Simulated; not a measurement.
# Plane spacings at the Sr(111) surface

A slab of four planes of Sr, cut to show its Sr(111) face. The atoms were relaxed with PBE. Deeper planes are drawn paler.

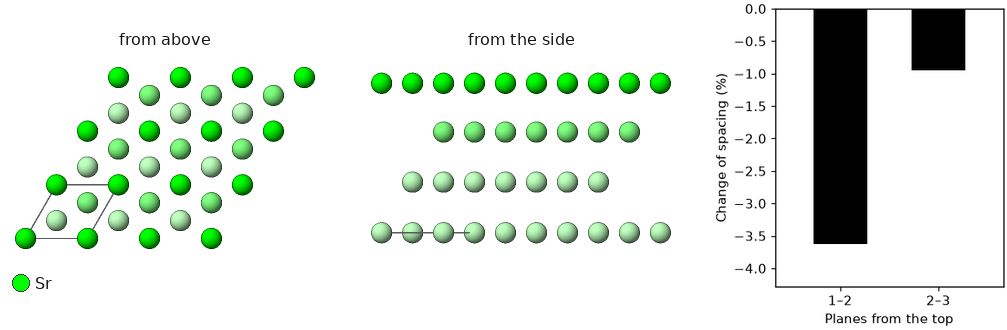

Before relaxing, all planes stood 3.510 Å apart, as in the crystal. The two lowest planes were held in place. The outermost spacing shrinks to 3.383 Å, by 3.6 %, and the one below it shrinks by 1.0 %. A surface atom has nine nearest neighbours, an atom inside the crystal twelve. On many metal surfaces this lack draws the outermost plane inward. The slab is thin and keeps the crystal's measured lattice constant in the plane, not the one that PBE would give, so the percentages describe this slab better than a thick crystal.

The run (relaxation of atoms, PBE, Sr, 4 atoms, k-mesh 8×8×1, cutoff 420 eV) took 4.5 s on 4 threads of Intel Xeon 6975P-C (Granite Rapids), shared host.
